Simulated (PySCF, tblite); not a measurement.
# C4H4O2: tautomers, NMR shifts, part 2 of 4

tblite 0.8.0 and PySCF 2.14.0. Atoms count from 0. Earlier steps stand in the parts before.

### Step 12. Relaxing the molecule at PBE0-D3(BJ)/def2-SVP

This step treats C4H4O2, `O=C1CC=C1O`.

What the job is given:

```
{"job": {"xc": "PBE0", "basis": "def2-SVP", "d3": "d3bj", "grid": 1, "kind": "geom"}, "charge": 0, "multiplicity": 1}
O     -0.598406     1.902788    -1.208808
C     -0.374804     0.904112    -0.596038
C     -1.232598    -0.280962    -0.102255
C      0.076860    -0.792032     0.461459
C      0.807804     0.249289     0.022286
O      2.092305     0.624360     0.077289
H     -1.680750    -0.876913    -0.896571
H     -1.998974    -0.012551     0.624128
H      0.305647    -1.683073     1.015476
H      2.620680    -0.025710     0.557978
```

What it wrote:

```text
step   0  E = -304.65925340  max force = 0.023510
step   1  E = -304.66014989  max force = 0.003625
step   2  E = -304.66019139  max force = 0.000967
step   3  E = -304.66018358  max force = 0.001113
step   4  E = -304.66019347  max force = 0.000296
optimisation converged
```

Run time: 17 s. Hardware: 1 thread of Arm Neoverse V1, shared host.

Step by step:

```
step  energy from step 0 (eV)  largest force component (eV/Å)
   0                   0.0000                          1.2089
   1                  -0.0244                          0.1864
   2                  -0.0255                          0.0497
   3                  -0.0253                          0.0572
   4                  -0.0256                          0.0152
```

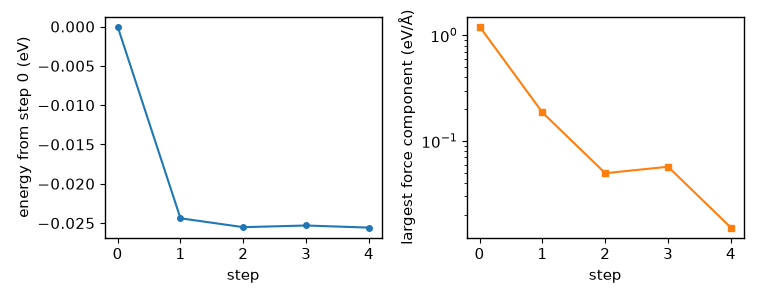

Energy and largest force along the relaxation.

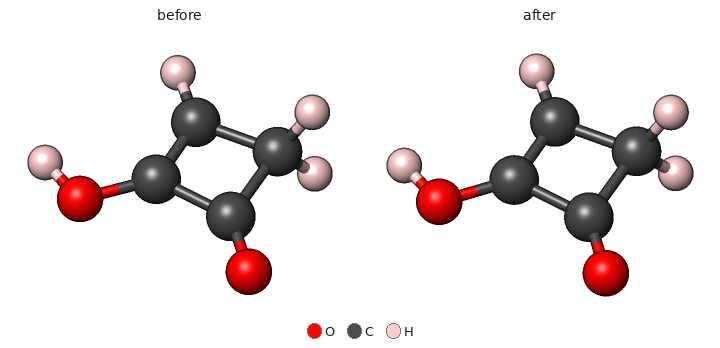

The geometry before (left) and after (right).

Close pairs (by a distance rule), those that changed most:

```
 bond  before (Å)  after (Å)  change (Å)
C3–H8       1.074      1.091      +0.017
C2–H6       1.089      1.103      +0.013
C2–H7       1.089      1.103      +0.013
C4–O5       1.339      1.327      -0.012
C3–C4       1.346      1.356      +0.010
C1–C4       1.486      1.494      +0.007
C1–C2       1.544      1.550      +0.006
C2–C3       1.514      1.520      +0.005
```

The final coordinates are the input of the step that follows.

```
                         at the end point                value
  point group (found at 0.08 Å tolerance)                   Cs
rotational constants (GHz, main isotopes)  5.653, 4.054, 2.397
                        dipole moment (D)                 4.30
```

### Step 13. Harmonic vibrations (C4H4O2, O=C1CC=C1O): PBE0-D3(BJ)/def2-SVP

What the job is given:

```
{"job": {"xc": "PBE0", "basis": "def2-SVP", "d3": "d3bj", "grid": 2, "kind": "hessian"}, "charge": 0, "multiplicity": 1}
O     -0.566198     1.899546    -1.220429
C     -0.362626     0.901080    -0.598177
C     -1.243635    -0.263693    -0.078288
C      0.067800    -0.795676     0.476014
C      0.823890     0.230461     0.013508
O      2.096954     0.604102     0.026109
H     -1.723024    -0.857437    -0.874577
H     -2.008527     0.038890     0.656413
H      0.299415    -1.696267     1.046695
H      2.625971    -0.046932     0.503154
```

What it wrote:

```text
coarse grid: 9000 points
cycle   1  E = -304.4466695638  dE =  1.141e+00  |g| = 8.855e-01  |ddm| = 3.608e+00
cycle   2  E = -303.9365446814  dE =  5.101e-01  |g| = 1.828e+00  |ddm| = 3.474e+00
cycle   3  E = -304.5935203441  dE = -6.570e-01  |g| = 2.141e-01  |ddm| = 2.703e+00
cycle   4  E = -304.6032012238  dE = -9.681e-03  |g| = 8.374e-02  |ddm| = 2.669e-01
cycle   5  E = -304.6046164873  dE = -1.415e-03  |g| = 2.977e-02  |ddm| = 1.089e-01
cycle   6  E = -304.6048257158  dE = -2.092e-04  |g| = 8.982e-03  |ddm| = 3.892e-02
cycle   7  E = -304.6048430946  dE = -1.738e-05  |g| = 3.206e-03  |ddm| = 9.779e-03
cycle   8  E = -304.6048450684  dE = -1.974e-06  |g| = 6.060e-04  |ddm| = 4.316e-03
final grid: 88736 points
cycle   9  E = -304.6601702976  dE =  9.253e-07  |g| = 1.225e-02  |ddm| = 2.794e-02
cycle  10  E = -304.6600668232  dE =  1.035e-04  |g| = 2.558e-02  |ddm| = 3.356e-02
cycle  11  E = -304.6602006789  dE = -1.339e-04  |g| = 1.583e-03  |ddm| = 2.515e-02
cycle  12  E = -304.6602012355  dE = -5.566e-07  |g| = 1.892e-04  |ddm| = 1.949e-03
cycle  13  E = -304.6602012409  dE = -5.400e-09  |g| = 8.769e-05  |ddm| = 2.214e-04
cycle  14  E = -304.6602012427  dE = -1.757e-09  |g| = 2.298e-05  |ddm| = 9.703e-05
cycle  15  E = -304.6602012428  dE = -1.123e-10  |g| = 1.166e-05  |ddm| = 3.539e-05
cycle  16  E = -304.6602012428  dE = -2.842e-11  |g| = 1.926e-06  |ddm| = 1.233e-05
converged SCF energy = -304.6602012428

mode    cm-1
  1     180.4
  2     285.3
  3     327.4
  4     438.9
  5     535.1
  6     684.5
  7     717.1
  8     793.8
  9     831.4
 10     956.1
 11    1002.2
 12    1024.1
 13    1092.4
 14    1161.7
 15    1211.0
 16    1271.2
 17    1427.7
 18    1456.3
 19    1739.6
 20    1948.3
 21    3066.1
 22    3126.8
 23    3251.6
 24    3860.6
ZPE 193.731  H(298)-E 210.128  G(298)-E 118.533 kJ/mol  S 307.21 J/(mol K)
```

It took 2.1 min on 1 thread of Arm Neoverse V1, shared host; peak memory 1.5 GiB.

Zero-point energy 193.73 kJ/mol (xTB gave 185.36).

### Step 14. Single point (C4H4O2, O=C1CC=C1O): wB97X-D3(BJ)/def2-TZVP

Geometry: PBE0-D3(BJ)/def2-SVP.

The job, as its differences from that of step 13:

```diff
@@ -1,2 +1,2 @@
-{"job": {"xc": "PBE0", "basis": "def2-SVP", "d3": "d3bj", "grid": 2, "kind": "hessian"}, "charge": 0, "multiplicity": 1}
+{"job": {"kind": "sp", "xc": "wB97X", "basis": "def2-TZVP", "d3": "d3bj", "grid": 2}, "charge": 0, "multiplicity": 1}
 O     -0.566198     1.899546    -1.220429
```

What it wrote:

```text
coarse grid: 9000 points
cycle   1  E = -305.2591325650  dE =  1.416e+00  |g| = 9.420e-01  |ddm| = 2.749e+00
cycle   2  E = -305.1056763067  dE =  1.535e-01  |g| = 1.384e+00  |ddm| = 2.189e+00
cycle   3  E = -305.4368944715  dE = -3.312e-01  |g| = 8.997e-02  |ddm| = 1.468e+00
cycle   4  E = -305.4384254120  dE = -1.531e-03  |g| = 5.195e-02  |ddm| = 9.673e-02
cycle   5  E = -305.4389615710  dE = -5.362e-04  |g| = 1.283e-02  |ddm| = 7.001e-02
cycle   6  E = -305.4390168962  dE = -5.533e-05  |g| = 4.394e-03  |ddm| = 1.993e-02
cycle   7  E = -305.4390264220  dE = -9.526e-06  |g| = 2.103e-03  |ddm| = 1.460e-02
final grid: 88736 points
cycle   8  E = -305.4316860504  dE = -4.040e-05  |g| = 6.408e-03  |ddm| = 4.872e-02
cycle   9  E = -305.4316812177  dE =  4.833e-06  |g| = 8.499e-03  |ddm| = 9.912e-03
cycle  10  E = -305.4316937250  dE = -1.251e-05  |g| = 4.826e-04  |ddm| = 7.080e-03
cycle  11  E = -305.4316937940  dE = -6.894e-08  |g| = 3.598e-04  |ddm| = 8.382e-04
cycle  12  E = -305.4316938295  dE = -3.557e-08  |g| = 1.051e-04  |ddm| = 5.731e-04
cycle  13  E = -305.4316938359  dE = -6.357e-09  |g| = 4.447e-05  |ddm| = 3.155e-04
converged SCF energy = -305.4316938359
```

Run time: 9.6 s. Hardware: 1 thread of Arm Neoverse V1, shared host.

### Step 15. Single point (C4H4O2, O=C1CC=C1O): wB97X-D3(BJ)/def2-TZVP in 1,4-dioxane

Geometry: PBE0-D3(BJ)/def2-SVP.

The job, as its differences from that of step 14:

```diff
@@ -1,2 +1,2 @@
-{"job": {"kind": "sp", "xc": "wB97X", "basis": "def2-TZVP", "d3": "d3bj", "grid": 2}, "charge": 0, "multiplicity": 1}
+{"job": {"kind": "sp", "xc": "wB97X", "basis": "def2-TZVP", "d3": "d3bj", "grid": 2, "solvent": "1,4-dioxane"}, "charge": 0, "multiplicity": 1}
 O     -0.566198     1.899546    -1.220429
```

What it wrote:

```text
final grid: 88736 points
cycle   1  E = -305.4378247568  dE = -4.121e-04  |g| = 2.288e-02  |ddm| = 1.258e-01
cycle   2  E = -305.4378031582  dE =  2.160e-05  |g| = 2.738e-02  |ddm| = 6.621e-02
cycle   3  E = -305.4379332077  dE = -1.300e-04  |g| = 2.701e-03  |ddm| = 2.126e-02
cycle   4  E = -305.4379354375  dE = -2.230e-06  |g| = 1.306e-03  |ddm| = 7.110e-03
cycle   5  E = -305.4379360611  dE = -6.236e-07  |g| = 4.454e-04  |ddm| = 4.568e-03
cycle   6  E = -305.4379361461  dE = -8.498e-08  |g| = 1.933e-04  |ddm| = 1.531e-03
cycle   7  E = -305.4379361622  dE = -1.613e-08  |g| = 7.397e-05  |ddm| = 5.026e-04
cycle   8  E = -305.4379361659  dE = -3.699e-09  |g| = 2.438e-05  |ddm| = 3.249e-04
converged SCF energy = -305.4379361659
```

Run time: 9.4 s. Hardware: 1 thread of Arm Neoverse V1, shared host; peak memory 0.79 GiB.

### Step 16. Single point (C4H4O2, O=C1CC=C1O): wB97X-D3(BJ)/def2-TZVP in toluene

Geometry: PBE0-D3(BJ)/def2-SVP.

The job, as its differences from that of step 15:

```diff
@@ -1,2 +1,2 @@
-{"job": {"kind": "sp", "xc": "wB97X", "basis": "def2-TZVP", "d3": "d3bj", "grid": 2, "solvent": "1,4-dioxane"}, "charge": 0, "multiplicity": 1}
+{"job": {"kind": "sp", "xc": "wB97X", "basis": "def2-TZVP", "d3": "d3bj", "grid": 2, "solvent": "toluene"}, "charge": 0, "multiplicity": 1}
 O     -0.566198     1.899546    -1.220429
```

What it wrote:

```text
final grid: 88736 points
cycle   1  E = -305.4382795166  dE = -4.750e-04  |g| = 2.432e-02  |ddm| = 1.345e-01
cycle   2  E = -305.4382575643  dE =  2.195e-05  |g| = 2.894e-02  |ddm| = 7.067e-02
cycle   3  E = -305.4384028070  dE = -1.452e-04  |g| = 2.918e-03  |ddm| = 2.239e-02
cycle   4  E = -305.4384054607  dE = -2.654e-06  |g| = 1.412e-03  |ddm| = 7.860e-03
cycle   5  E = -305.4384061955  dE = -7.349e-07  |g| = 4.771e-04  |ddm| = 4.973e-03
cycle   6  E = -305.4384062946  dE = -9.904e-08  |g| = 2.083e-04  |ddm| = 1.645e-03
cycle   7  E = -305.4384063137  dE = -1.908e-08  |g| = 8.024e-05  |ddm| = 5.460e-04
cycle   8  E = -305.4384063180  dE = -4.380e-09  |g| = 2.620e-05  |ddm| = 3.518e-04
converged SCF energy = -305.4384063180
```

It took 9.5 s on 1 thread of Arm Neoverse V1, shared host; peak memory 0.8 GiB.

### Step 17. Single point (C₄H₄O₂, O=C1CC=C1O): wB97X-D3(BJ)/def2-TZVP in ethanol

Geometry: PBE0-D3(BJ)/def2-SVP.

The job, as its differences from that of step 16:

```diff
@@ -1,2 +1,2 @@
-{"job": {"kind": "sp", "xc": "wB97X", "basis": "def2-TZVP", "d3": "d3bj", "grid": 2, "solvent": "toluene"}, "charge": 0, "multiplicity": 1}
+{"job": {"kind": "sp", "xc": "wB97X", "basis": "def2-TZVP", "d3": "d3bj", "grid": 2, "solvent": "ethanol"}, "charge": 0, "multiplicity": 1}
 O     -0.566198     1.899546    -1.220429
```

What it wrote:

```text
final grid: 88736 points
cycle   1  E = -305.4453555903  dE = -1.969e-03  |g| = 4.362e-02  |ddm| = 2.604e-01
cycle   2  E = -305.4454189174  dE = -6.333e-05  |g| = 4.765e-02  |ddm| = 1.400e-01
cycle   3  E = -305.4458167786  dE = -3.979e-04  |g| = 6.861e-03  |ddm| = 3.512e-02
cycle   4  E = -305.4458368579  dE = -2.008e-05  |g| = 3.212e-03  |ddm| = 2.582e-02
cycle   5  E = -305.4458411135  dE = -4.256e-06  |g| = 9.565e-04  |ddm| = 1.241e-02
cycle   6  E = -305.4458416523  dE = -5.388e-07  |g| = 4.781e-04  |ddm| = 3.526e-03
cycle   7  E = -305.4458417844  dE = -1.320e-07  |g| = 1.965e-04  |ddm| = 1.437e-03
cycle   8  E = -305.4458418115  dE = -2.713e-08  |g| = 5.536e-05  |ddm| = 8.025e-04
cycle   9  E = -305.4458418131  dE = -1.586e-09  |g| = 2.234e-05  |ddm| = 1.235e-04
converged SCF energy = -305.4458418131
```

Wall time 10 s (1 thread of Arm Neoverse V1, shared host); peak memory 0.8 GiB.

### Step 18. Geometry optimisation with GFN2-xTB

This step treats C₄H₄O₂, `O=C1C=C[C@H]1O`.

What the job is given:

```
{"job": {"kind": "relax", "xc": "GFN2-xTB", "basis": "xTB"}, "charge": 0, "multiplicity": 1}
O      2.237500    -0.281000     0.472500
C      1.032500    -0.288600     0.169400
C     -0.066700    -1.138500     0.654400
C     -0.982100    -0.436100    -0.127200
C      0.051700     0.483700    -0.698100
O     -0.167800     1.876300    -0.398700
H     -0.177500    -1.958800     1.330500
H     -2.041000    -0.525600    -0.253400
H      0.257000     0.353300    -1.780800
H     -0.125700     1.924700     0.586300
```

What it wrote:

```text
step      E/eV     max force
  0    -507.13862    3.995
  1    -507.22992    5.356
  2    -507.37825    1.148
  3    -507.39327    0.895
  4    -507.40805    0.347
  5    -507.41870    0.348
  6    -507.42431    0.314
  7    -507.42759    0.139
  8    -507.42969    0.103
  9    -507.43080    0.093
 10    -507.43140    0.071
 11    -507.43198    0.071
 12    -507.43269    0.091
 13    -507.43343    0.098
 14    -507.43406    0.068
 15    -507.43458    0.073
 16    -507.43510    0.071
 17    -507.43569    0.092
 18    -507.43636    0.095
 19    -507.43713    0.085
 20    -507.43803    0.088
 21    -507.43899    0.087
 22    -507.43982    0.068
 23    -507.44037    0.058
 24    -507.44079    0.065
 25    -507.44123    0.081
 26    -507.44169    0.076
 27    -507.44205    0.050
 28    -507.44229    0.041
 29    -507.44247    0.034
 30    -507.44268    0.050
 31    -507.44298    0.053
 32    -507.44332    0.071
 33    -507.44364    0.071
 34    -507.44385    0.045
 35    -507.44397    0.030
 36    -507.44404    0.021
 37    -507.44409    0.029
 38    -507.44413    0.027
 39    -507.44418    0.022
 40    -507.44421    0.019
 41    -507.44424    0.014
 42    -507.44427    0.014
 43    -507.44428    0.013
 44    -507.44430    0.013
 45    -507.44431    0.011
 46    -507.44433    0.018
 47    -507.44437    0.024
 48    -507.44441    0.022
 49    -507.44445    0.016
 50    -507.44448    0.016
 51    -507.44450    0.015
 52    -507.44451    0.009
```

Along the way: (not every step is listed)

```
step  energy from step 0 (eV)  largest force (eV/Å)
   0                   0.0000                3.9954
   1                  -0.0913                5.3555
   2                  -0.2396                1.1475
   3                  -0.2546                0.8954
   4                  -0.2694                0.3472
   5                  -0.2801                0.3478
   6                  -0.2857                0.3142
   7                  -0.2890                0.1388
   8                  -0.2911                0.1026
  11                  -0.2934                0.0712
  14                  -0.2954                0.0675
  17                  -0.2971                0.0919
  20                  -0.2994                0.0879
  23                  -0.3017                0.0578
  26                  -0.3031                0.0764
  29                  -0.3039                0.0344
  32                  -0.3047                0.0707
  35                  -0.3053                0.0304
  38                  -0.3055                0.0269
  41                  -0.3056                0.0142
  44                  -0.3057                0.0127
  47                  -0.3057                0.0236
  48                  -0.3058                0.0217
  49                  -0.3058                0.0163
  50                  -0.3059                0.0157
  51                  -0.3059                0.0152
  52                  -0.3059                0.0091
```

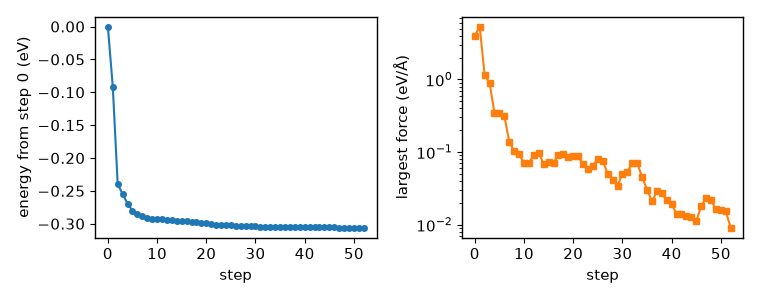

Energy and force, step by step.

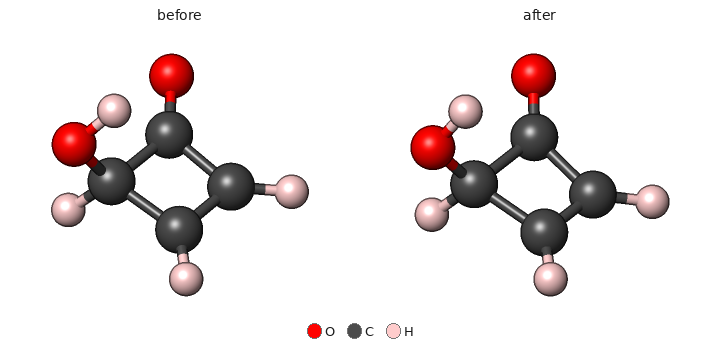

The geometry before (left) and after (right).

Distances of close pairs at the start and the end, largest changes first:

```
 bond  before (Å)  after (Å)  change (Å)
C2–C3       1.394      1.341      -0.052
C4–O5       1.441      1.392      -0.049
O0–C1       1.243      1.195      -0.048
C1–C4       1.520      1.562      +0.042
C3–C4       1.497      1.525      +0.028
O5–H9       0.987      0.964      -0.023
C4–H8       1.110      1.092      -0.017
C2–H6       1.069      1.074      +0.006
```

The end geometry stands in the next job.

### Step 19. Harmonic vibrations with GFN2-xTB

What the job is given:

```
{"job": {"kind": "ir", "xc": "GFN2-xTB", "basis": "xTB"}, "charge": 0, "multiplicity": 1}
O      2.164437    -0.155041     0.578529
C      1.035086    -0.320721     0.224742
C     -0.085628    -1.207750     0.596647
C     -0.982752    -0.469232    -0.073119
C      0.042960     0.486968    -0.672111
O     -0.097491     1.856562    -0.467426
H     -0.146762    -2.097381     1.195720
H     -2.053476    -0.491507    -0.158589
H      0.199164     0.353258    -1.744965
H     -0.057773     2.054153     0.475517
```

What it wrote:

```text
mode    cm-1     km/mol
  1     119.5      4.22
  2     223.6     13.90
  3     317.0    121.09
  4     367.8     13.38
  5     510.3      7.33
  6     676.5     10.48
  7     746.0      2.62
  8     844.1      9.10
  9     845.9     28.52
 10     865.5     52.93
 11     958.4     26.58
 12    1000.2     30.96
 13    1037.3     20.19
 14    1106.1     26.33
 15    1153.9     62.83
 16    1186.9     14.17
 17    1222.4     13.29
 18    1335.1    109.26
 19    1593.7     26.30
 20    1864.0    447.68
 21    2961.8     15.96
 22    3124.8      9.79
 23    3142.8     14.54
 24    3532.9     12.26
ZPE 183.845  H(298)-E 201.102  G(298)-E 107.690 kJ/mol  S 313.31 J/(mol K)
```

Which atoms move in the most intense modes:

```
cm⁻¹  km/mol                               atoms
 317   121.1                    H9 73 %, O5 13 %
 846    28.5                    H6 63 %, C2 24 %
 866    52.9           C4 35 %, C1 19 %, C3 11 %
 958    26.6           H7 32 %, C4 20 %, C3 18 %
1000    31.0                    H6 41 %, C1 32 %
1154    62.8  H8 30 %, C4 26 %, O5 16 %, C2 14 %
1335   109.3           H8 42 %, H9 29 %, C4 20 %
1864   447.7                    C1 65 %, O0 33 %
```

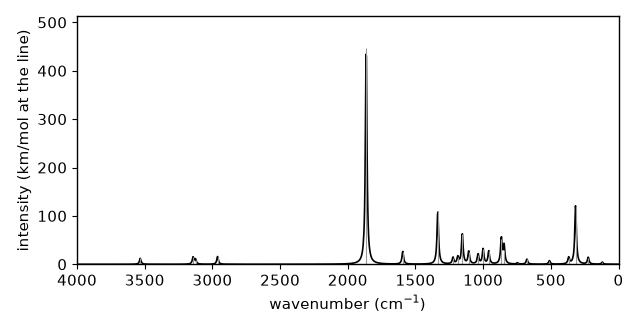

The infrared spectrum from these modes, unscaled. Lines are broadened to a width of 14 cm⁻¹ (Lorentzian).

### Step 20. Optimising the geometry at PBE0-D3(BJ)/def2-SVP

This step treats C₄H₄O₂, `O=C1C=C[C@H]1O`.

The job, as its differences from that of step 19:

```diff
@@ -1,2 +1,2 @@
-{"job": {"kind": "ir", "xc": "GFN2-xTB", "basis": "xTB"}, "charge": 0, "multiplicity": 1}
+{"job": {"xc": "PBE0", "basis": "def2-SVP", "d3": "d3bj", "grid": 1, "kind": "geom"}, "charge": 0, "multiplicity": 1}
 O      2.164437    -0.155041     0.578529
```

What it wrote:

```text
step   0  E = -304.64682175  max force = 0.013080
step   1  E = -304.64787469  max force = 0.003026
step   2  E = -304.64789800  max force = 0.000625
step   3  E = -304.64789866  max force = 0.000160
optimisation converged
```

Run time: 13 s. Hardware: 1 thread of Arm Neoverse V1, shared host.

Relaxation path:

```
step  energy from step 0 (eV)  largest force component (eV/Å)
   0                   0.0000                          0.6726
   1                  -0.0287                          0.1556
   2                  -0.0293                          0.0321
   3                  -0.0293                          0.0082
```

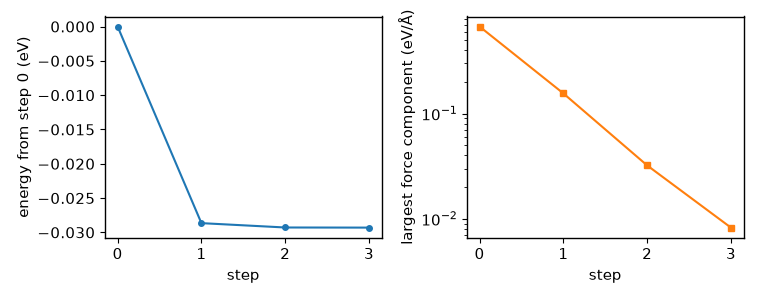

Energy and largest force along the relaxation.

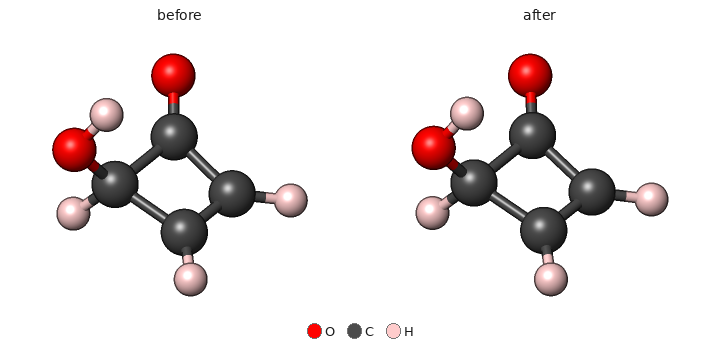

Before and after, at one scale.

Distances of close pairs at the start and the end, largest changes first:

```
 bond  before (Å)  after (Å)  change (Å)
C3–H7       1.074      1.093      +0.018
C2–H6       1.074      1.092      +0.018
C1–C2       1.477      1.492      +0.015
C4–H8       1.092      1.103      +0.011
C2–C3       1.341      1.351      +0.010
C4–O5       1.392      1.383      -0.009
C1–C4       1.562      1.566      +0.004
C3–C4       1.525      1.526      +0.001
```

The end geometry stands in the next job.

```
                         at the end point                value
  point group (found at 0.08 Å tolerance)                   C1
rotational constants (GHz, main isotopes)  5.506, 4.170, 2.555
                        dipole moment (D)                 3.22
```

### Step 21. Harmonic vibrations (C₄H₄O₂, O=C1C=C[C@H]1O): PBE0-D3(BJ)/def2-SVP

What the job is given:

```
{"job": {"xc": "PBE0", "basis": "def2-SVP", "d3": "d3bj", "grid": 2, "kind": "hessian"}, "charge": 0, "multiplicity": 1}
O      2.190016    -0.168456     0.512499
C      1.041196    -0.309935     0.212321
C     -0.081103    -1.207377     0.612845
C     -0.981494    -0.456740    -0.058666
C      0.033907     0.507489    -0.665227
O     -0.092940     1.869167    -0.456814
H     -0.150397    -2.117754     1.211786
H     -2.068595    -0.511344    -0.155159
H      0.185643     0.357572    -1.747656
H     -0.058709     2.042823     0.491200
```

What it wrote:

```text
coarse grid: 9000 points
cycle   1  E = -304.4193345502  dE =  1.087e+00  |g| = 9.279e-01  |ddm| = 3.645e+00
cycle   2  E = -303.8700842827  dE =  5.493e-01  |g| = 1.899e+00  |ddm| = 3.257e+00
cycle   3  E = -304.5805045037  dE = -7.104e-01  |g| = 2.243e-01  |ddm| = 2.522e+00
cycle   4  E = -304.5901991569  dE = -9.695e-03  |g| = 9.233e-02  |ddm| = 2.829e-01
cycle   5  E = -304.5917348077  dE = -1.536e-03  |g| = 2.545e-02  |ddm| = 1.142e-01
cycle   6  E = -304.5918833103  dE = -1.485e-04  |g| = 6.643e-03  |ddm| = 3.470e-02
cycle   7  E = -304.5918926160  dE = -9.306e-06  |g| = 2.922e-03  |ddm| = 9.838e-03
final grid: 88736 points
cycle   8  E = -304.6478903541  dE =  4.551e-06  |g| = 1.381e-02  |ddm| = 2.664e-02
cycle   9  E = -304.6477715484  dE =  1.188e-04  |g| = 2.814e-02  |ddm| = 3.525e-02
cycle  10  E = -304.6479282618  dE = -1.567e-04  |g| = 1.606e-03  |ddm| = 2.515e-02
cycle  11  E = -304.6479288210  dE = -5.593e-07  |g| = 2.829e-04  |ddm| = 1.971e-03
cycle  12  E = -304.6479288372  dE = -1.618e-08  |g| = 1.277e-04  |ddm| = 4.391e-04
cycle  13  E = -304.6479288413  dE = -4.106e-09  |g| = 2.895e-05  |ddm| = 1.576e-04
cycle  14  E = -304.6479288415  dE = -1.661e-10  |g| = 9.727e-06  |ddm| = 3.401e-05
cycle  15  E = -304.6479288415  dE = -1.933e-11  |g| = 1.709e-06  |ddm| = 1.034e-05
converged SCF energy = -304.6479288415

mode    cm-1
  1     149.2
  2     241.7
  3     351.9
  4     375.5
  5     518.8
  6     706.0
  7     740.2
  8     844.2
  9     907.7
 10     962.8
 11     995.6
 12    1039.9
 13    1067.9
 14    1172.2
 15    1215.9
 16    1272.1
 17    1322.9
 18    1425.5
 19    1618.8
 20    1937.0
 21    3098.0
 22    3229.9
 23    3258.3
 24    3858.7
ZPE 193.261  H(298)-E 209.953  G(298)-E 117.643 kJ/mol  S 309.61 J/(mol K)
```

Run time: 2.1 min. Hardware: 1 thread of Arm Neoverse V1, shared host; peak memory 1.6 GiB.

Zero-point energy 193.26 kJ/mol (xTB gave 183.84).

(Part 2 of 4 ends here.)
